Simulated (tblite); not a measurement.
Geometry relaxation, with input and output: C3H5O2S2Si

C3H5O2S2Si, multiplicity 2, computed with GFN2-xTB geometry optimisation, gas phase (tblite 0.8.0).

It belongs to a series of runs on one base structure; here: H removed from Si.

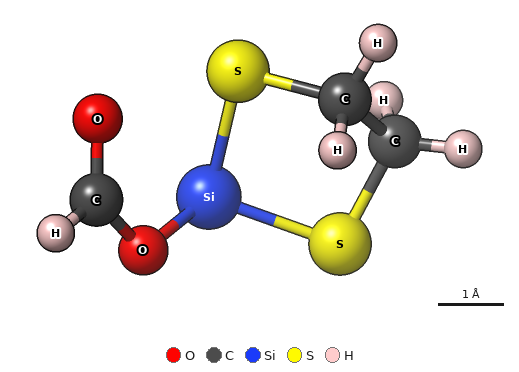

Fig. 1: The structure as given in the input (ball-and-stick view, seen at a tilt). Bond lengths as drawn: C–C 1.53 Å, C–H 1.09 to 1.11 Å, C–O 1.25 to 1.37 Å, C–S 1.83 Å, O–Si 1.76 Å and S–Si 2.16 to 2.17 Å.

### The input
```
{"job": {"kind": "relax", "xc": "GFN2-xTB", "basis": "xTB"}, "charge": 0, "multiplicity": 2}
O      2.488900    -0.147900     1.251600
C      2.864300    -0.334400     0.068700
O      2.078100    -0.992000    -0.846900
Si     0.488800    -1.518400    -0.317600
S     -1.069300    -0.858800    -1.652500
C     -2.084800     0.065800    -0.444300
C     -1.109100     0.931700     0.347400
S     -0.063900    -0.211400     1.325400
H      3.848700    -0.013700    -0.264600
H     -2.482700    -0.694500     0.267400
H     -2.874400     0.658000    -0.906400
H     -1.607700     1.678400     0.980400
H     -0.481300     1.437700    -0.410000
```

The first line tells a small driver script what to run in tblite; the rest is the geometry in Å.

Run on 1 CPU thread, shared host.

Launch command:
```bash
OMP_NUM_THREADS=1 python <driver script> task.json out
```

### Output
```
step      E/eV     max force
  0    -689.19127    4.456
  1    -689.37063    4.893
  2    -689.52631    0.775
  3    -689.57484    0.685
  4    -689.67197    0.867
  5    -689.71075    0.871
  6    -689.77037    0.397
  7    -689.78750    0.384
  8    -689.82209    0.616
  9    -689.84441    0.709
 10    -689.87376    0.533
 11    -689.89448    0.457
 12    -689.91434    0.441
 13    -689.93098    0.362
 14    -689.94577    0.415
 15    -689.96437    0.444
 16    -689.98549    0.486
 17    -690.00093    0.435
 18    -690.00839    0.568
 19    -690.01834    0.296
 20    -690.02508    0.282
 21    -690.03124    0.262
 22    -690.03505    0.134
 23    -690.03754    0.110
 24    -690.03940    0.122
 25    -690.04116    0.131
 26    -690.04262    0.110
 27    -690.04376    0.114
 28    -690.04492    0.135
 29    -690.04662    0.145
 30    -690.04919    0.154
 31    -690.05224    0.182
 32    -690.05485    0.141
 33    -690.05672    0.107
 34    -690.05825    0.117
 35    -690.05992    0.141
 36    -690.06191    0.145
 37    -690.06396    0.113
 38    -690.06589    0.120
 39    -690.06776    0.118
 40    -690.06961    0.130
 41    -690.07149    0.125
 42    -690.07354    0.139
 43    -690.07599    0.156
 44    -690.07912    0.235
 45    -690.08187    0.302
 46    -690.08819    0.219
 47    -690.09784    0.255
 48    -690.10314    0.248
 49    -690.11226    0.249
 50    -690.11810    0.270
 51    -690.11420    0.808
 52    -690.12670    0.188
 53    -690.12974    0.135
 54    -690.13593    0.169
 55    -690.13806    0.172
 56    -690.14421    0.152
 57    -690.14691    0.156
 58    -690.14952    0.111
 59    -690.15053    0.091
 60    -690.15123    0.075
 61    -690.15187    0.115
 62    -690.15268    0.093
 63    -690.15340    0.088
 64    -690.15384    0.045
 65    -690.15407    0.046
 66    -690.15430    0.047
 67    -690.15453    0.042
 68    -690.15474    0.038
 69    -690.15488    0.029
 70    -690.15497    0.033
 71    -690.15503    0.030
 72    -690.15510    0.030
 73    -690.15514    0.022
 74    -690.15517    0.017
 75    -690.15519    0.014
 76    -690.15522    0.014
 77    -690.15527    0.018
 78    -690.15536    0.028
 79    -690.15552    0.036
 80    -690.15569    0.036
 81    -690.15583    0.025
 82    -690.15592    0.025
 83    -690.15600    0.023
 84    -690.15611    0.028
 85    -690.15622    0.028
 86    -690.15630    0.035
 87    -690.15634    0.020
 88    -690.15639    0.043
 89    -690.15644    0.023
 90    -690.15652    0.021
 91    -690.15661    0.025
 92    -690.15672    0.029
 93    -690.15691    0.045
 94    -690.15722    0.068
 95    -690.15755    0.086
 96    -690.15681    0.336
 97    -690.15794    0.087
 98    -690.15802    0.023
 99    -690.15811    0.023
100    -690.15820    0.056
101    -690.15825    0.027
102    -690.15829    0.018
103    -690.15832    0.014
104    -690.15834    0.019
105    -690.15836    0.027
106    -690.15838    0.030
107    -690.15841    0.030
108    -690.15845    0.029
109    -690.15851    0.028
110    -690.15858    0.025
111    -690.15865    0.023
112    -690.15870    0.024
113    -690.15873    0.052
114    -690.15870    0.109
115    -690.15881    0.016
116    -690.15884    0.011
117    -690.15887    0.030
118    -690.15887    0.012
119    -690.15887    0.007
```

### Trajectory as extended XYZ (Å, eV, eV/Å), 8 of the 120 frames kept, from step=0 to step=119
```
13
Properties=species:S:1:pos:R:3:forces:R:3 step=0 energy=-689.19127
O     2.4889   -0.1479    1.2516    2.0600  -0.7030  -3.8880
C     2.8643   -0.3344    0.0687   -2.6340  -0.5420   2.9090
O     2.0781   -0.9920   -0.8469    0.4210   0.8610   1.8120
Si    0.4888   -1.5184   -0.3176    0.8400   0.5370  -0.0300
S    -1.0693   -0.8588   -1.6525   -0.4600   0.0500  -0.9220
C    -2.0848    0.0658   -0.4443    0.3670  -0.5160   1.2810
C    -1.1091    0.9317    0.3474   -0.1960   0.0380  -0.8150
S    -0.0639   -0.2114    1.3254   -0.4670   0.5390   0.3970
H     3.8487   -0.0137   -0.2646   -0.1530  -0.0640  -0.4710
H    -2.4827   -0.6945    0.2674   -0.2320   0.4730  -0.6210
H    -2.8744    0.6580   -0.9064    0.2310  -0.3330  -0.2340
H    -1.6077    1.6784    0.9804    0.2600  -0.4600  -0.0040
H    -0.4813    1.4377   -0.4100   -0.0370   0.1210   0.5850
13
Properties=species:S:1:pos:R:3:forces:R:3 step=17 energy=-690.00093
O     3.1401   -0.3982    1.2248   -0.1620  -0.0440  -0.4010
C     2.9710   -0.4158    0.0439    0.0890  -0.1630   0.0300
O     1.8925   -0.8331   -0.5985   -0.0200  -0.1330   0.2310
Si    0.4345   -1.3969   -0.0098    0.2080   0.3020  -0.0140
S    -0.8933   -0.8743   -1.6473   -0.1420   0.0270   0.1100
C    -2.0249    0.0219   -0.5251   -0.0450   0.1880   0.0180
C    -1.2411    0.9531    0.3751    0.0320  -0.0980   0.1520
S    -0.2262   -0.0183    1.5407    0.0780  -0.0690   0.0660
H     3.7159   -0.1050   -0.7104    0.0690   0.0960   0.1170
H    -2.6069   -0.7097    0.0406    0.0910   0.0720  -0.0100
H    -2.7018    0.6194   -1.1319   -0.0170  -0.1090  -0.2260
H    -1.8959    1.5628    1.0015    0.0070  -0.0300  -0.1430
H    -0.5684    1.5947   -0.2052   -0.1880  -0.0410   0.0700
13
Properties=species:S:1:pos:R:3:forces:R:3 step=34 energy=-690.05825
O     3.2679   -0.5625    1.1752    0.0270  -0.0310  -0.0410
C     3.0781   -0.4933    0.0019   -0.0800   0.0030   0.0190
O     1.9585   -0.8242   -0.6110   -0.0640   0.0070   0.0190
Si    0.5068   -1.3060    0.0532    0.0220   0.1110   0.0290
S    -0.8745   -0.9114   -1.5640   -0.0030  -0.0020  -0.0430
C    -2.0515    0.0314   -0.5352    0.0290   0.0090  -0.0170
C    -1.3373    0.9777    0.4038    0.0120  -0.0130   0.0410
S    -0.2263    0.0805    1.5547    0.0150   0.0440  -0.0420
H     3.8109   -0.1263   -0.7374    0.0260  -0.0400   0.0370
H    -2.6859   -0.6659    0.0122    0.0630  -0.0610  -0.0010
H    -2.6659    0.5842   -1.2453   -0.0060   0.0370   0.0200
H    -2.0544    1.5099    1.0271   -0.0130  -0.0180   0.0350
H    -0.7308    1.7064   -0.1365   -0.0280  -0.0460  -0.0570
13
Properties=species:S:1:pos:R:3:forces:R:3 step=51 energy=-690.11420
O     3.1281   -1.1155    1.1505   -0.0070   0.2640  -0.7640
C     3.1738   -0.7102    0.0188   -0.1750  -0.1740   0.3610
O     2.1114   -0.5413   -0.7426    0.2560  -0.0940   0.4280
Si    0.6380   -0.9133   -0.0173    0.0070  -0.0300  -0.1610
S    -0.7763   -0.6365   -1.6234   -0.1390  -0.1110  -0.0160
C    -2.0706   -0.0605   -0.4735   -0.0340   0.0960   0.0470
C    -1.5125    1.0552    0.3802    0.2320   0.1490   0.1600
S    -0.0108    0.6032    1.3620   -0.2940   0.0630  -0.0990
H     4.1029   -0.4375   -0.5110   -0.1460  -0.0330   0.0720
H    -2.4668   -0.8992    0.1055    0.2280   0.0570  -0.0340
H    -2.8821    0.3501   -1.0821    0.1240  -0.1180  -0.0240
H    -2.2377    1.4306    1.1016   -0.0290  -0.0940  -0.0250
H    -1.2017    1.8754   -0.2702   -0.0240   0.0240   0.0550
13
Properties=species:S:1:pos:R:3:forces:R:3 step=68 energy=-690.15474
O     3.1968   -1.2809    1.1030    0.0010  -0.0100  -0.0100
C     3.2054   -0.7815    0.0204   -0.0200   0.0020  -0.0010
O     2.1293   -0.4783   -0.6628   -0.0170   0.0040   0.0120
Si    0.6313   -0.8225   -0.0075   -0.0100   0.0000   0.0110
S    -0.7407   -0.5757   -1.6477   -0.0020  -0.0070   0.0000
C    -2.0350   -0.0562   -0.4772    0.0010   0.0050   0.0010
C    -1.5698    1.1047    0.3749    0.0040  -0.0190   0.0050
S    -0.0490    0.7344    1.3285   -0.0260   0.0060  -0.0210
H     4.1135   -0.5154   -0.5400    0.0300   0.0110   0.0020
H    -2.3073   -0.9179    0.1326    0.0050   0.0160  -0.0110
H    -2.8929    0.2486   -1.0763    0.0060  -0.0180  -0.0050
H    -2.3393    1.3701    1.0996    0.0330   0.0150   0.0100
H    -1.3467    1.9712   -0.2489   -0.0040  -0.0060   0.0090
13
Properties=species:S:1:pos:R:3:forces:R:3 step=85 energy=-690.15622
O     3.1952   -1.3629    1.0641    0.0060  -0.0010  -0.0240
C     3.2034   -0.7895    0.0185   -0.0090   0.0060   0.0260
O     2.1275   -0.4477   -0.6452    0.0010  -0.0040   0.0020
Si    0.6324   -0.8146    0.0044    0.0050   0.0020   0.0020
S    -0.7385   -0.5931   -1.6394   -0.0140   0.0070   0.0090
C    -2.0326   -0.0612   -0.4732    0.0070   0.0070   0.0060
C    -1.5728    1.1107    0.3670    0.0100   0.0140  -0.0120
S    -0.0426    0.7668    1.3121   -0.0110  -0.0070   0.0110
H     4.1122   -0.4751   -0.5154    0.0230  -0.0040  -0.0060
H    -2.3003   -0.9158    0.1473   -0.0040  -0.0060  -0.0010
H    -2.8912    0.2299   -1.0773   -0.0070   0.0010   0.0020
H    -2.3346    1.3775    1.0992    0.0010  -0.0020  -0.0150
H    -1.3623    1.9756   -0.2637   -0.0060  -0.0130   0.0010
13
Properties=species:S:1:pos:R:3:forces:R:3 step=102 energy=-690.15829
O     3.2783   -1.5216    0.9477   -0.0070  -0.0040   0.0050
C     3.2288   -0.7994    0.0016   -0.0060   0.0070  -0.0160
O     2.1216   -0.3735   -0.5559    0.0080   0.0060   0.0070
Si    0.6318   -0.7995    0.0638    0.0040   0.0020   0.0050
S    -0.7231   -0.6177   -1.6005   -0.0060  -0.0040   0.0040
C    -2.0391   -0.0669   -0.4684   -0.0040  -0.0070  -0.0040
C    -1.5897    1.1213    0.3521    0.0090  -0.0010   0.0000
S    -0.1040    0.7685    1.3605   -0.0010   0.0060   0.0000
H     4.1094   -0.3992   -0.5254    0.0000  -0.0040   0.0010
H    -2.3184   -0.9081    0.1654    0.0020  -0.0050  -0.0040
H    -2.8872    0.2113   -1.0932   -0.0020   0.0010  -0.0030
H    -2.3712    1.4239    1.0485    0.0000  -0.0010  -0.0030
H    -1.3417    1.9613   -0.2977    0.0050   0.0040   0.0070
13
Properties=species:S:1:pos:R:3:forces:R:3 step=119 energy=-690.15887
O     3.2864   -1.6327    0.8510    0.0010   0.0040  -0.0060
C     3.2369   -0.8154   -0.0145    0.0000  -0.0020   0.0050
O     2.1311   -0.3017   -0.4936    0.0010  -0.0030   0.0010
Si    0.6434   -0.7607    0.1085    0.0000   0.0010   0.0000
S    -0.6996   -0.6322   -1.5707   -0.0010   0.0000   0.0000
C    -2.0336   -0.0776   -0.4624    0.0000   0.0000   0.0000
C    -1.6069    1.1301    0.3419    0.0000   0.0000   0.0000
S    -0.1310    0.8140    1.3747    0.0000   0.0010  -0.0010
H     4.1172   -0.3896   -0.5215    0.0000   0.0000   0.0000
H    -2.3094   -0.9113    0.1829    0.0000  -0.0010  -0.0020
H    -2.8781    0.1798   -1.1012   -0.0010  -0.0010   0.0020
H    -2.4009    1.4361    1.0224    0.0010   0.0000  -0.0010
H    -1.3597    1.9618   -0.3189    0.0010   0.0000   0.0000
```

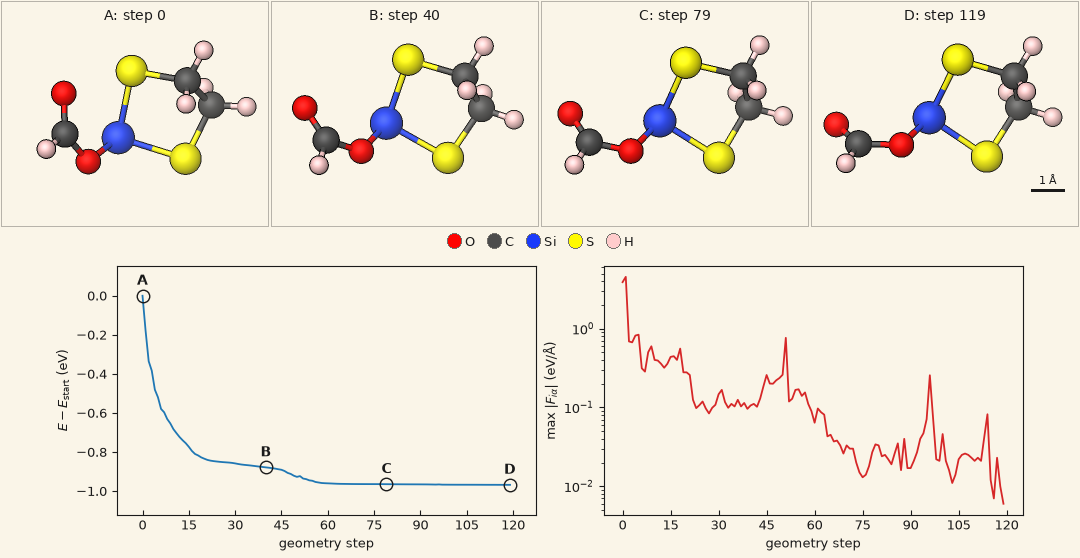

Fig. 2: Frames of the relaxation (ball-and-stick view, seen at a tilt) above the curves, on which the letters mark them (steps are counted from 0).

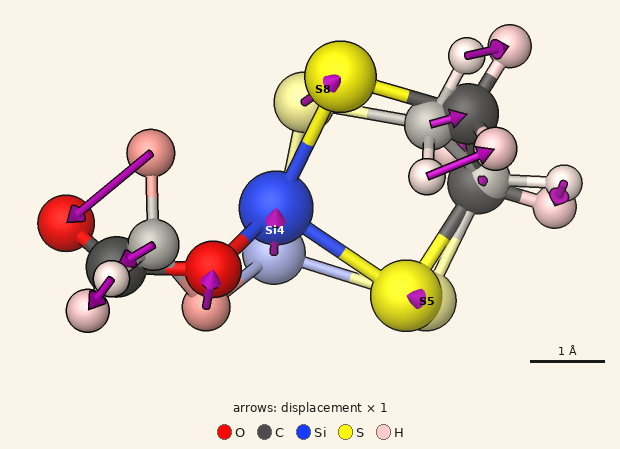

Fig. 3: Start (faint) and end (solid) with the displacements as pink arrows, at true length (ball-and-stick view, seen at a tilt). The two geometries are laid on each other by the best rigid fit. The energy falls by 0.968 eV in 119 geometry steps. Largest force component: 3.9 eV/Å at the start, 0.006 eV/Å at the end. The atom that moves furthest after the best rigid fit is O1 (1.72 Å). Largest moves by element: O 1.72 Å, S 1.09 Å, H 1.00 Å, Si 0.89 Å, C 0.65 Å. Among the contacts that change: O3–Si4 1.756 → 1.669 Å, C2–O3 1.374 → 1.310 Å, O1–C2 1.255 → 1.191 Å, C6–H10 1.115 → 1.090 Å. Among the angles that change: Si4–S5–C6 98.5° → 90.0°, O3–Si4–S5 112.1° → 105.0°, S5–C6–H11 113.4° → 106.4°. (Atoms are counted from 1 in the order of the input.)

### Summary

```tsv
quantity	value
outcome	converged
total energy	−690.1589 eV
wall time	0.79 s
peak memory	0.18 GiB
```

Hardware used: one thread of Arm Neoverse V2. The machine was shared with other jobs.
